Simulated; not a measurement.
**Molecular dynamics, with input and output: CH6Si (part 1 of 4)**

- system: CH6Si
- method: RKS PBE-D4/def2-SVP

It belongs to a series of runs on one base structure; here: dynamics from the last frame of an earlier run. Figures and captions count atoms from 1; the log counts them from 0 in places.

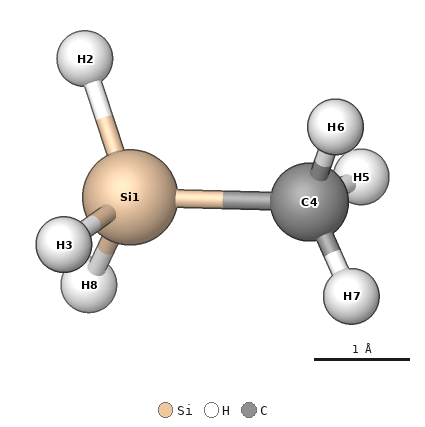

**Figure 1.** The starting structure (ball-and-stick view, seen at a tilt; atoms are numbered from 1 in the order of the input).

### The input
```yaml
crystal:
  periodic: [false, false, false]
  atoms:
    - { symbol: Si, position_ang: [0.005402, -0.011618, 0.005855] }
    - { symbol: H, position_ang: [-0.223014, -0.166114, 1.546688] }
    - { symbol: H, position_ang: [1.457674, 0.078498, -0.256635] }
    - { symbol: C, position_ang: [-0.857549, 1.558526, -0.654718] }
    - { symbol: H, position_ang: [-1.946728, 1.470851, -0.566417] }
    - { symbol: H, position_ang: [-0.593143, 2.418323, -0.005455] }
    - { symbol: H, position_ang: [-0.753773, 1.762269, -1.739605] }
    - { symbol: H, position_ang: [-0.46092, -1.276004, -0.707062] }
basis:
  gaussian: { orbitals: def2-SVP }
hamiltonian:
  xc: pbe
  dispersion: d4
md:
  timestep: 0.25
  n_steps: 100
  ensemble: nvt_langevin
  temperature: 200.0
  initial_velocities: maxwell_boltzmann
  seed: 521636
  friction: 0.01
```

Machine: 1 thread of AMD EPYC (Zen 3), 24 GiB of memory available, shared host.

Launch command:
```bash
dft run input.yaml --threads 1 --pin off --max-ram 2048MiB --backend cpu --events-out ev --progress --plain --runs-dir out
```

### Output
```
Engine: dft, x86_64-unknown-linux-gnu
Functional definition: PBE
  parameter kappa = 0.804
  parameter beta = 0.06672455060314922
  exchange = pbe_x(kappa = kappa, mu = beta*pi^2/3)
  correlation = pbe_c(beta = beta)
702 factors; their error is unknown
mean field evaluation 1: about -8996.8362 eV, gradient 4.9e1 eV
mean field evaluation 2: about -8988.2607 eV, gradient 6.9e1 eV
mean field evaluation 4: about -9003.0300 eV, gradient 1.3e0 eV
mean field evaluation 8: about -9002.9911 eV, gradient 1.5e-1 eV
mean field -9002.99116640 eV, -330.8538229187 hartree, gradient 3.4e-5 eV, S^2 0.000000; 0 other end points of the search recorded, 0 dependent functions left out
the calculation of the forces begins
reference -9002.99119801 eV, -330.8538240802 hartree; 13, 13 occupied and 49, 49 virtual orbitals, 702 factors
md step     0: t =     0.00 fs  T =   175.0 K  F+E_penalty+E_count = -9003.09226703 eV  E_kin = 0.180964 eV  (22 SCF iters)
these checks for a lower state are left out or cut short: starts, cluster_reference, orbital_swaps, neighbouring_geometries, increment
702 factors; their error is unknown
mean field evaluation 16: about -9003.0337 eV, gradient 2.9e-1 eV
mean field -9002.98829229 eV, -330.8537172971 hartree, gradient 1.6e-5 eV, S^2 0.000000; 0 other end points of the search recorded, 0 dependent functions left out
the calculation of the forces begins
reference -9002.98832388 eV, -330.8537184579 hartree; 13, 13 occupied and 49, 49 virtual orbitals, 702 factors
md step     1: t =     0.25 fs  T =   177.8 K  F+E_penalty+E_count = -9003.08939353 eV  E_kin = 0.183841 eV  (27 SCF iters)
[... from here on the SCF iterations and repeated set-up lines of each step are left out, up to the last step ...]
md step     2: t =     0.50 fs  T =   177.3 K  F+E_penalty+E_count = -9003.08625392 eV  E_kin = 0.183394 eV  (27 SCF iters)
md step     3: t =     0.75 fs  T =   168.7 K  F+E_penalty+E_count = -9003.08287339 eV  E_kin = 0.174473 eV  (27 SCF iters)
md step     4: t =     1.00 fs  T =   155.2 K  F+E_penalty+E_count = -9003.07949179 eV  E_kin = 0.160522 eV  (20 SCF iters)
md step     5: t =     1.25 fs  T =   154.8 K  F+E_penalty+E_count = -9003.07629164 eV  E_kin = 0.160091 eV  (20 SCF iters)
md step     6: t =     1.50 fs  T =   163.0 K  F+E_penalty+E_count = -9003.07324984 eV  E_kin = 0.168529 eV  (20 SCF iters)
md step     7: t =     1.75 fs  T =   165.3 K  F+E_penalty+E_count = -9003.07059459 eV  E_kin = 0.170921 eV  (20 SCF iters)
md step     8: t =     2.00 fs  T =   157.2 K  F+E_penalty+E_count = -9003.06878753 eV  E_kin = 0.162533 eV  (20 SCF iters)
md step     9: t =     2.25 fs  T =   159.4 K  F+E_penalty+E_count = -9003.06795393 eV  E_kin = 0.164829 eV  (20 SCF iters)
md step    10: t =     2.50 fs  T =   152.1 K  F+E_penalty+E_count = -9003.06788064 eV  E_kin = 0.157291 eV  (20 SCF iters)
md step    11: t =     2.75 fs  T =   154.5 K  F+E_penalty+E_count = -9003.06884270 eV  E_kin = 0.159763 eV  (19 SCF iters)
md step    12: t =     3.00 fs  T =   163.4 K  F+E_penalty+E_count = -9003.07079222 eV  E_kin = 0.168954 eV  (19 SCF iters)
md step    13: t =     3.25 fs  T =   162.1 K  F+E_penalty+E_count = -9003.07345720 eV  E_kin = 0.167602 eV  (19 SCF iters)
md step    14: t =     3.50 fs  T =   168.2 K  F+E_penalty+E_count = -9003.07664130 eV  E_kin = 0.173919 eV  (26 SCF iters)
md step    15: t =     3.75 fs  T =   173.8 K  F+E_penalty+E_count = -9003.08014803 eV  E_kin = 0.179731 eV  (25 SCF iters)
md step    16: t =     4.00 fs  T =   178.6 K  F+E_penalty+E_count = -9003.08363774 eV  E_kin = 0.184672 eV  (25 SCF iters)
md step    17: t =     4.25 fs  T =   181.4 K  F+E_penalty+E_count = -9003.08686393 eV  E_kin = 0.187602 eV  (25 SCF iters)
md step    18: t =     4.50 fs  T =   187.6 K  F+E_penalty+E_count = -9003.08978379 eV  E_kin = 0.193949 eV  (25 SCF iters)
md step    19: t =     4.75 fs  T =   194.5 K  F+E_penalty+E_count = -9003.09236420 eV  E_kin = 0.201122 eV  (23 SCF iters)
md step    20: t =     5.00 fs  T =   184.6 K  F+E_penalty+E_count = -9003.09458752 eV  E_kin = 0.190917 eV  (25 SCF iters)
md step    21: t =     5.25 fs  T =   191.5 K  F+E_penalty+E_count = -9003.09668568 eV  E_kin = 0.198053 eV  (25 SCF iters)
md step    22: t =     5.50 fs  T =   188.2 K  F+E_penalty+E_count = -9003.09847815 eV  E_kin = 0.194657 eV  (25 SCF iters)
md step    23: t =     5.75 fs  T =   190.5 K  F+E_penalty+E_count = -9003.09969171 eV  E_kin = 0.197011 eV  (25 SCF iters)
md step    24: t =     6.00 fs  T =   190.5 K  F+E_penalty+E_count = -9003.10059948 eV  E_kin = 0.196941 eV  (25 SCF iters)
md step    25: t =     6.25 fs  T =   192.3 K  F+E_penalty+E_count = -9003.10076601 eV  E_kin = 0.198882 eV  (25 SCF iters)
md step    26: t =     6.50 fs  T =   195.3 K  F+E_penalty+E_count = -9003.09965975 eV  E_kin = 0.201941 eV  (25 SCF iters)
md step    27: t =     6.75 fs  T =   193.6 K  F+E_penalty+E_count = -9003.09748172 eV  E_kin = 0.200196 eV  (25 SCF iters)
md step    28: t =     7.00 fs  T =   188.6 K  F+E_penalty+E_count = -9003.09465689 eV  E_kin = 0.195075 eV  (25 SCF iters)
md step    29: t =     7.25 fs  T =   180.7 K  F+E_penalty+E_count = -9003.09119278 eV  E_kin = 0.186884 eV  (25 SCF iters)
md step    30: t =     7.50 fs  T =   180.8 K  F+E_penalty+E_count = -9003.08676194 eV  E_kin = 0.186981 eV  (25 SCF iters)
md step    31: t =     7.75 fs  T =   179.0 K  F+E_penalty+E_count = -9003.08126717 eV  E_kin = 0.185100 eV  (26 SCF iters)
md step    32: t =     8.00 fs  T =   175.7 K  F+E_penalty+E_count = -9003.07486273 eV  E_kin = 0.181649 eV  (26 SCF iters)
md step    33: t =     8.25 fs  T =   171.9 K  F+E_penalty+E_count = -9003.06769125 eV  E_kin = 0.177798 eV  (26 SCF iters)
md step    34: t =     8.50 fs  T =   164.5 K  F+E_penalty+E_count = -9003.05997388 eV  E_kin = 0.170147 eV  (26 SCF iters)
md step    35: t =     8.75 fs  T =   159.4 K  F+E_penalty+E_count = -9003.05194574 eV  E_kin = 0.164815 eV  (26 SCF iters)
md step    36: t =     9.00 fs  T =   160.5 K  F+E_penalty+E_count = -9003.04371252 eV  E_kin = 0.165976 eV  (26 SCF iters)
md step    37: t =     9.25 fs  T =   158.5 K  F+E_penalty+E_count = -9003.03573553 eV  E_kin = 0.163939 eV  (26 SCF iters)
md step    38: t =     9.50 fs  T =   150.6 K  F+E_penalty+E_count = -9003.02869266 eV  E_kin = 0.155768 eV  (23 SCF iters)
md step    39: t =     9.75 fs  T =   139.9 K  F+E_penalty+E_count = -9003.02303755 eV  E_kin = 0.144681 eV  (19 SCF iters)
md step    40: t =    10.00 fs  T =   131.0 K  F+E_penalty+E_count = -9003.01884558 eV  E_kin = 0.135419 eV  (19 SCF iters)
md step    41: t =    10.25 fs  T =   128.3 K  F+E_penalty+E_count = -9003.01602346 eV  E_kin = 0.132677 eV  (19 SCF iters)
md step    42: t =    10.50 fs  T =   123.2 K  F+E_penalty+E_count = -9003.01452210 eV  E_kin = 0.127418 eV  (19 SCF iters)
md step    43: t =    10.75 fs  T =   128.4 K  F+E_penalty+E_count = -9003.01471156 eV  E_kin = 0.132823 eV  (19 SCF iters)
md step    44: t =    11.00 fs  T =   130.1 K  F+E_penalty+E_count = -9003.01645415 eV  E_kin = 0.134507 eV  (19 SCF iters)
md step    45: t =    11.25 fs  T =   140.8 K  F+E_penalty+E_count = -9003.01956059 eV  E_kin = 0.145547 eV  (19 SCF iters)
md step    46: t =    11.50 fs  T =   137.6 K  F+E_penalty+E_count = -9003.02326003 eV  E_kin = 0.142257 eV  (27 SCF iters)
md step    47: t =    11.75 fs  T =   141.4 K  F+E_penalty+E_count = -9003.02687820 eV  E_kin = 0.146238 eV  (27 SCF iters)
md step    48: t =    12.00 fs  T =   143.4 K  F+E_penalty+E_count = -9003.03054173 eV  E_kin = 0.148315 eV  (27 SCF iters)
md step    49: t =    12.25 fs  T =   141.5 K  F+E_penalty+E_count = -9003.03398145 eV  E_kin = 0.146297 eV  (27 SCF iters)
md step    50: t =    12.50 fs  T =   138.6 K  F+E_penalty+E_count = -9003.03687744 eV  E_kin = 0.143295 eV  (27 SCF iters)
md step    51: t =    12.75 fs  T =   145.0 K  F+E_penalty+E_count = -9003.03937843 eV  E_kin = 0.149895 eV  (26 SCF iters)
md step    52: t =    13.00 fs  T =   154.0 K  F+E_penalty+E_count = -9003.04136665 eV  E_kin = 0.159216 eV  (26 SCF iters)
md step    53: t =    13.25 fs  T =   150.5 K  F+E_penalty+E_count = -9003.04245662 eV  E_kin = 0.155578 eV  (26 SCF iters)
md step    54: t =    13.50 fs  T =   148.2 K  F+E_penalty+E_count = -9003.04291095 eV  E_kin = 0.153203 eV  (26 SCF iters)
md step    55: t =    13.75 fs  T =   147.6 K  F+E_penalty+E_count = -9003.04300669 eV  E_kin = 0.152586 eV  (26 SCF iters)
md step    56: t =    14.00 fs  T =   144.9 K  F+E_penalty+E_count = -9003.04291633 eV  E_kin = 0.149889 eV  (26 SCF iters)
md step    57: t =    14.25 fs  T =   133.6 K  F+E_penalty+E_count = -9003.04290546 eV  E_kin = 0.138185 eV  (26 SCF iters)
md step    58: t =    14.50 fs  T =   138.0 K  F+E_penalty+E_count = -9003.04311688 eV  E_kin = 0.142693 eV  (23 SCF iters)
md step    59: t =    14.75 fs  T =   134.9 K  F+E_penalty+E_count = -9003.04360334 eV  E_kin = 0.139496 eV  (19 SCF iters)
md step    60: t =    15.00 fs  T =   136.6 K  F+E_penalty+E_count = -9003.04490543 eV  E_kin = 0.141274 eV  (19 SCF iters)
md step    61: t =    15.25 fs  T =   136.0 K  F+E_penalty+E_count = -9003.04718785 eV  E_kin = 0.140687 eV  (19 SCF iters)
md step    62: t =    15.50 fs  T =   124.7 K  F+E_penalty+E_count = -9003.05040309 eV  E_kin = 0.128913 eV  (19 SCF iters)
md step    63: t =    15.75 fs  T =   125.2 K  F+E_penalty+E_count = -9003.05466191 eV  E_kin = 0.129431 eV  (19 SCF iters)
md step    64: t =    16.00 fs  T =   143.0 K  F+E_penalty+E_count = -9003.06000993 eV  E_kin = 0.147918 eV  (19 SCF iters)
md step    65: t =    16.25 fs  T =   142.5 K  F+E_penalty+E_count = -9003.06640458 eV  E_kin = 0.147383 eV  (19 SCF iters)
md step    66: t =    16.50 fs  T =   141.9 K  F+E_penalty+E_count = -9003.07292613 eV  E_kin = 0.146770 eV  (19 SCF iters)
md step    67: t =    16.75 fs  T =   142.8 K  F+E_penalty+E_count = -9003.07928187 eV  E_kin = 0.147633 eV  (26 SCF iters)
md step    68: t =    17.00 fs  T =   145.2 K  F+E_penalty+E_count = -9003.08547175 eV  E_kin = 0.150142 eV  (26 SCF iters)
md step    69: t =    17.25 fs  T =   141.5 K  F+E_penalty+E_count = -9003.09123107 eV  E_kin = 0.146279 eV  (26 SCF iters)
md step    70: t =    17.50 fs  T =   140.2 K  F+E_penalty+E_count = -9003.09649278 eV  E_kin = 0.144982 eV  (26 SCF iters)
md step    71: t =    17.75 fs  T =   139.7 K  F+E_penalty+E_count = -9003.10073076 eV  E_kin = 0.144422 eV  (26 SCF iters)
md step    72: t =    18.00 fs  T =   143.7 K  F+E_penalty+E_count = -9003.10385476 eV  E_kin = 0.148551 eV  (26 SCF iters)
md step    73: t =    18.25 fs  T =   141.9 K  F+E_penalty+E_count = -9003.10615313 eV  E_kin = 0.146743 eV  (26 SCF iters)
md step    74: t =    18.50 fs  T =   139.8 K  F+E_penalty+E_count = -9003.10772501 eV  E_kin = 0.144556 eV  (26 SCF iters)
md step    75: t =    18.75 fs  T =   138.9 K  F+E_penalty+E_count = -9003.10838189 eV  E_kin = 0.143618 eV  (26 SCF iters)
md step    76: t =    19.00 fs  T =   141.8 K  F+E_penalty+E_count = -9003.10794957 eV  E_kin = 0.146603 eV  (26 SCF iters)
md step    77: t =    19.25 fs  T =   142.9 K  F+E_penalty+E_count = -9003.10657583 eV  E_kin = 0.147766 eV  (25 SCF iters)
md step    78: t =    19.50 fs  T =   146.6 K  F+E_penalty+E_count = -9003.10454974 eV  E_kin = 0.151589 eV  (23 SCF iters)
md step    79: t =    19.75 fs  T =   146.7 K  F+E_penalty+E_count = -9003.10225821 eV  E_kin = 0.151721 eV  (25 SCF iters)
md step    80: t =    20.00 fs  T =   147.7 K  F+E_penalty+E_count = -9003.09994998 eV  E_kin = 0.152726 eV  (20 SCF iters)
md step    81: t =    20.25 fs  T =   144.5 K  F+E_penalty+E_count = -9003.09773653 eV  E_kin = 0.149459 eV  (20 SCF iters)
md step    82: t =    20.50 fs  T =   141.0 K  F+E_penalty+E_count = -9003.09607398 eV  E_kin = 0.145831 eV  (20 SCF iters)
md step    83: t =    20.75 fs  T =   144.1 K  F+E_penalty+E_count = -9003.09563477 eV  E_kin = 0.149040 eV  (20 SCF iters)
md step    84: t =    21.00 fs  T =   149.2 K  F+E_penalty+E_count = -9003.09631859 eV  E_kin = 0.154287 eV  (19 SCF iters)
md step    85: t =    21.25 fs  T =   148.6 K  F+E_penalty+E_count = -9003.09763970 eV  E_kin = 0.153663 eV  (19 SCF iters)
md step    86: t =    21.50 fs  T =   146.0 K  F+E_penalty+E_count = -9003.09972664 eV  E_kin = 0.150927 eV  (20 SCF iters)
md step    87: t =    21.75 fs  T =   145.2 K  F+E_penalty+E_count = -9003.10252617 eV  E_kin = 0.150153 eV  (20 SCF iters)
md step    88: t =    22.00 fs  T =   157.4 K  F+E_penalty+E_count = -9003.10591050 eV  E_kin = 0.162723 eV  (20 SCF iters)
md step    89: t =    22.25 fs  T =   161.1 K  F+E_penalty+E_count = -9003.10944626 eV  E_kin = 0.166576 eV  (19 SCF iters)
md step    90: t =    22.50 fs  T =   166.1 K  F+E_penalty+E_count = -9003.11235449 eV  E_kin = 0.171780 eV  (25 SCF iters)
md step    91: t =    22.75 fs  T =   165.6 K  F+E_penalty+E_count = -9003.11416781 eV  E_kin = 0.171236 eV  (25 SCF iters)
md step    92: t =    23.00 fs  T =   159.9 K  F+E_penalty+E_count = -9003.11477834 eV  E_kin = 0.165387 eV  (25 SCF iters)
md step    93: t =    23.25 fs  T =   151.8 K  F+E_penalty+E_count = -9003.11423478 eV  E_kin = 0.157014 eV  (25 SCF iters)
md step    94: t =    23.50 fs  T =   144.9 K  F+E_penalty+E_count = -9003.11249612 eV  E_kin = 0.149888 eV  (25 SCF iters)
md step    95: t =    23.75 fs  T =   147.1 K  F+E_penalty+E_count = -9003.10962956 eV  E_kin = 0.152161 eV  (25 SCF iters)
md step    96: t =    24.00 fs  T =   157.6 K  F+E_penalty+E_count = -9003.10565642 eV  E_kin = 0.162963 eV  (25 SCF iters)
md step    97: t =    24.25 fs  T =   152.1 K  F+E_penalty+E_count = -9003.10073822 eV  E_kin = 0.157243 eV  (25 SCF iters)
md step    98: t =    24.50 fs  T =   141.6 K  F+E_penalty+E_count = -9003.09526526 eV  E_kin = 0.146415 eV  (19 SCF iters)
md step    99: t =    24.75 fs  T =   136.3 K  F+E_penalty+E_count = -9003.08939150 eV  E_kin = 0.140932 eV  (23 SCF iters)
these checks for a lower state are left out or cut short: starts, cluster_reference, orbital_swaps, neighbouring_geometries, increment
702 factors; their error is unknown
mean field -9002.98116147 eV, -330.8534552442 hartree, gradient 2.1e-5 eV, S^2 0.000000; 0 other end points of the search recorded, 0 dependent functions left out
the calculation of the forces begins
reference -9002.98119265 eV, -330.8534563901 hartree; 13, 13 occupied and 49, 49 virtual orbitals, 702 factors
702 factors; their error is unknown
mean field evaluation 768: about -9002.9812 eV, gradient 2.5e-3 eV
mean field -9002.98116147 eV, -330.8534552442 hartree, gradient 2.1e-5 eV, S^2 0.000000; 1 other end points of the search recorded, 0 dependent functions left out
the calculation of the forces begins
reference -9002.98119265 eV, -330.8534563901 hartree; 13, 13 occupied and 49, 49 virtual orbitals, 702 factors
md step   100: t =    25.00 fs  T =   131.1 K  F+E_penalty+E_count = -9003.08322069 eV  E_kin = 0.135516 eV  (23 SCF iters)
```

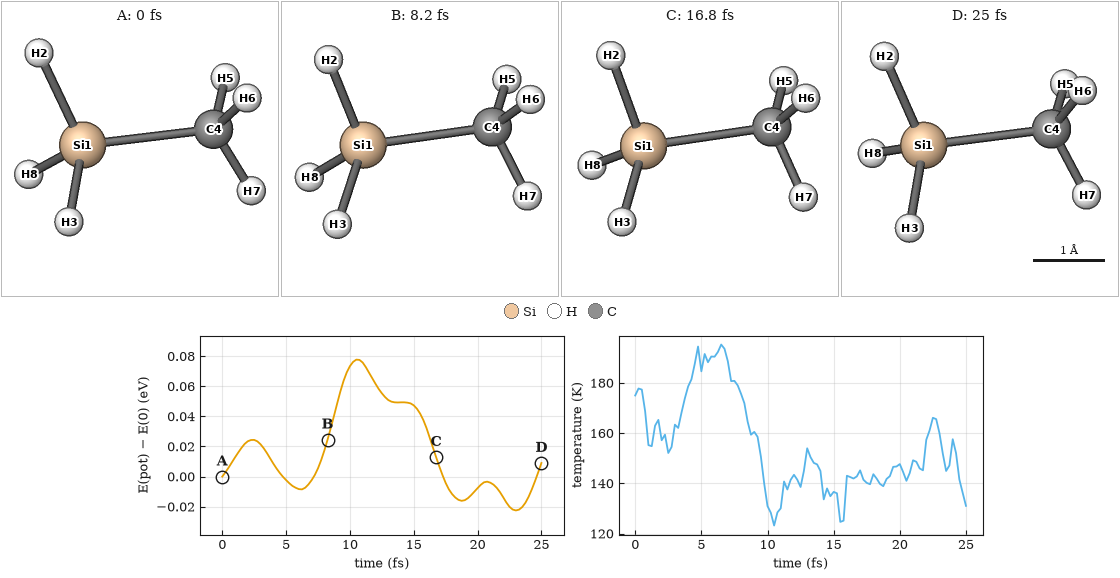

**Figure 2.** Frames of the molecular dynamics (ball-and-stick, seen at a tilt) above the curves, on which the letters mark them. The trajectory kept here has 101 frames over 25 fs. The temperature starts at 175 K, ranges from 123 to 195 K and averages 145 K over the second half. The potential energy ends 0.009 eV above its first value. After an unweighted best fit of the last frame on the first, the root-mean-square displacement is 0.15 Å, and H8 has moved furthest (0.24 Å).

```
Total energy: -9003.08325188 eV, -330.8572069974 hartree
Atom 0 at     0.020656     0.005795    -0.035647 Å, force     0.166126    -0.236423     0.112648 eV/Å
Atom 1 at    -0.054847    -0.084781     1.460401 Å, force     0.222383     0.093009     0.145483 eV/Å
Atom 2 at     1.478000     0.115462    -0.511484 Å, force    -0.478906    -0.223862     0.185586 eV/Å
Atom 3 at    -0.939113     1.501607    -0.604558 Å, force    -1.253577     0.131689     0.517370 eV/Å
Atom 4 at    -2.058890     1.335888    -0.544844 Å, force     0.690678    -0.046221     0.220615 eV/Å
Atom 5 at    -0.706809     2.345362     0.090714 Å, force     0.022012     0.039815    -0.572012 eV/Å
Atom 6 at    -0.777139     1.719161    -1.665069 Å, force     0.393217     0.422327    -0.306493 eV/Å
Atom 7 at    -0.692601    -1.241414    -0.468665 Å, force     0.238067    -0.180334    -0.303196 eV/Å
Dipole moment:    -0.068234     0.129794    -0.069044 e Å
```

### Trajectory as extended XYZ (Å, eV, eV/Å), 90 of the 101 frames kept, from step=0 to step=100
```
8
Properties=species:S:1:pos:R:3:forces:R:3 step=0 time_fs=0.0 energy=-9003.09227 temperature=175.0
Si    0.0054   -0.0116    0.0059   -0.6028  -0.0953   0.3268
H    -0.2230   -0.1661    1.5467    0.0854   0.0988  -0.8926
H     1.4577    0.0785   -0.2566    0.5118   0.0481   0.0328
C    -0.8575    1.5585   -0.6547   -0.2639  -0.2853   0.2147
H    -1.9467    1.4709   -0.5664   -0.5361  -0.2502   0.3419
H    -0.5931    2.4183   -0.0055    0.2235   0.1289  -0.3325
H    -0.7538    1.7623   -1.7396    0.6188   0.0963   0.1090
H    -0.4609   -1.2760   -0.7071   -0.0367   0.2588   0.2000
8
Properties=species:S:1:pos:R:3:forces:R:3 step=1 time_fs=0.2 energy=-9003.08939 temperature=177.8
Si    0.0057   -0.0112    0.0054   -0.6926  -0.1461   0.3318
H    -0.2181   -0.1612    1.5464    0.0710   0.0823  -0.8830
H     1.4527    0.0741   -0.2554    0.6193   0.0684   0.0082
C    -0.8580    1.5575   -0.6535   -0.3394  -0.2064   0.2566
H    -1.9502    1.4713   -0.5680   -0.4505  -0.2529   0.3409
H    -0.5959    2.4213   -0.0043    0.2098   0.0580  -0.3714
H    -0.7538    1.7615   -1.7377    0.6221   0.1013   0.0873
H    -0.4569   -1.2786   -0.7110   -0.0396   0.2954   0.2296
8
Properties=species:S:1:pos:R:3:forces:R:3 step=2 time_fs=0.5 energy=-9003.08625 temperature=177.3
Si    0.0059   -0.0109    0.0049   -0.7770  -0.1973   0.3290
H    -0.2132   -0.1561    1.5455    0.0560   0.0649  -0.8662
H     1.4481    0.0696   -0.2542    0.7218   0.0878  -0.0156
C    -0.8585    1.5563   -0.6522   -0.4302  -0.1248   0.2994
H    -1.9541    1.4719   -0.5690   -0.3477  -0.2548   0.3359
H    -0.5988    2.4246   -0.0034    0.1973  -0.0145  -0.4085
H    -0.7535    1.7608   -1.7357    0.6219   0.1047   0.0658
H    -0.4530   -1.2813   -0.7151   -0.0420   0.3340   0.2602
```

The PBE-D4/def2-SVP dynamics run behind this (8 atoms in its input) needed 83 s of wall time on one thread of AMD EPYC 7B13 (Zen 3). The machine was shared, and the program was a development build.
